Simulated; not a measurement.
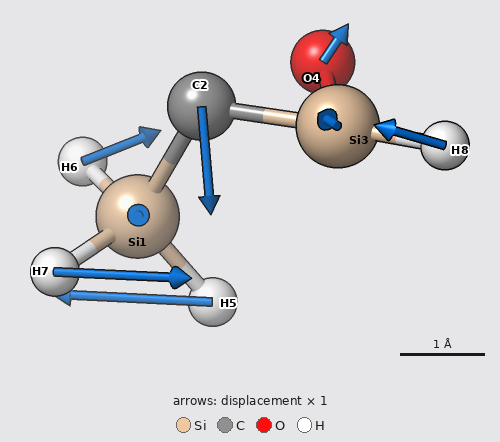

A relaxation of CH$_{4}$OSi$_{2}$. The starting structure is drawn; blue arrows show the displacements, at their true length. The two geometries are superimposed by the best rigid fit.

A ball-and-stick model, seen from a free direction.

All numbers below come from RKS PBE0-D4/def2-TZVP.

The input:
```yaml
crystal:
  periodic: [false, false, false]
  atoms:
    - {symbol: Si, position_ang: [-0.519370, 0.997180, -0.667940]}
    - {symbol: C, position_ang: [-0.278310, 0.057720, 0.956690]}
    - {symbol: Si, position_ang: [0.413260, -1.582020, 0.934420]}
    - {symbol: O, position_ang: [1.374660, -0.331080, 1.115400]}
    - {symbol: H, position_ang: [0.174240, 0.475850, -1.857420]}
    - {symbol: H, position_ang: [-0.093660, 2.384080, -0.474990]}
    - {symbol: H, position_ang: [-1.963380, 0.939280, -0.917460]}
    - {symbol: H, position_ang: [0.892550, -2.941000, 0.911290]}
basis:
  gaussian: {orbitals: def2-TZVP}
hamiltonian: {xc: pbe0, dispersion: d4}
relax: {f_tol: 0.005, max_steps: 200}
```

Launched with:
```bash
dft run in.yaml --threads 2 --pin off --events-out ev --progress --plain --max-ram 4352MiB
```

Which element moves most?

Hydrogen: up to 1.96 Å, against 1.33 Å for carbon.

What did the optimiser do to the structure, and how much energy did it gain?

The atom that moves furthest after the best rigid fit is H5 (1.96 Å). By element the largest moves are H 1.96 Å, C 1.33 Å, O 0.57 Å, Si 0.50 Å. Some distances before and after: C2–H7 2.670 → 1.086 Å, C2–O4 1.705 → 2.944 Å, Si1–H7 1.467 → 2.453 Å, Si1–C2 1.892 → 1.711 Å. New bonds form: C2–H7 (2.67 → 1.09 Å). Bonds break: Si1–H7 (1.47 → 2.45 Å). Bond angles that change, for instance: C2–Si3–O4 60.5° → 124.6°, C2–Si3–H8 176.6° → 112.8°, C2–Si1–H6 108.7° → 122.5°. The energy falls by 81.5 kcal/mol in 41 accepted moves (44 points after the start). The largest force component goes from 2 to 0.004 eV/Å. The line search rejected the trial steps at points 14, 20, 28 of the run, counted from 0. Cost: 2.6 min on 2 threads of Arm Neoverse V2, with other jobs on the host.
